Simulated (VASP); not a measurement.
# Band structure of Al(111)

Al(111) as a slab 14 Å thick, a = 2.864 Å in the plane. The bands below were calculated in VASP with the LDA functional (a plane-wave cutoff of 300 eV and 18 × 18 × 1 k-points). Dots are the computed points. Zero is the Fermi level.

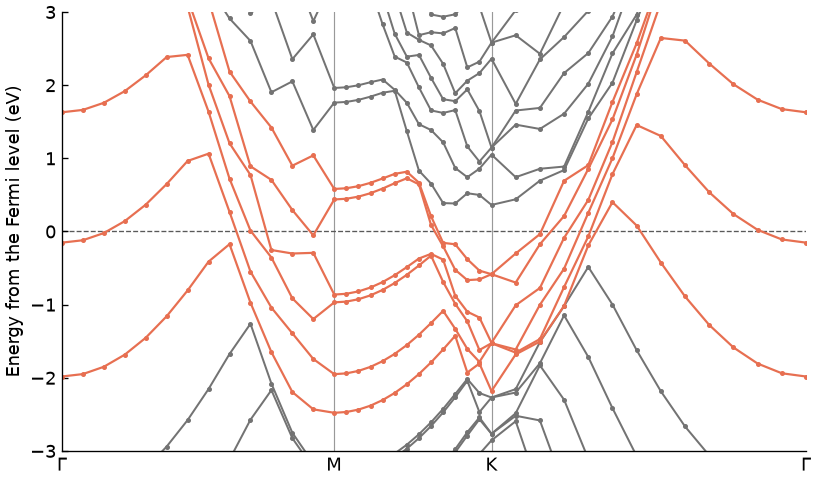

Six bands cross the Fermi level on these lines, so there is no gap. The lowest of them runs from −2.48 eV at M to 0.40 eV between K and Γ (about 38 % of the way from K). Another, higher up, runs from −1.95 eV at M to 1.45 eV between K and Γ (about 46 % of the way from K).

Cost of the run (VASP, SCF, bands and DOS, LDA, Al, 7 atoms, k-mesh 18×18×1, cutoff 300 eV): 25 s of wall time on 2 MPI ranks of Intel Xeon 6975P-C (Granite Rapids), shared host.
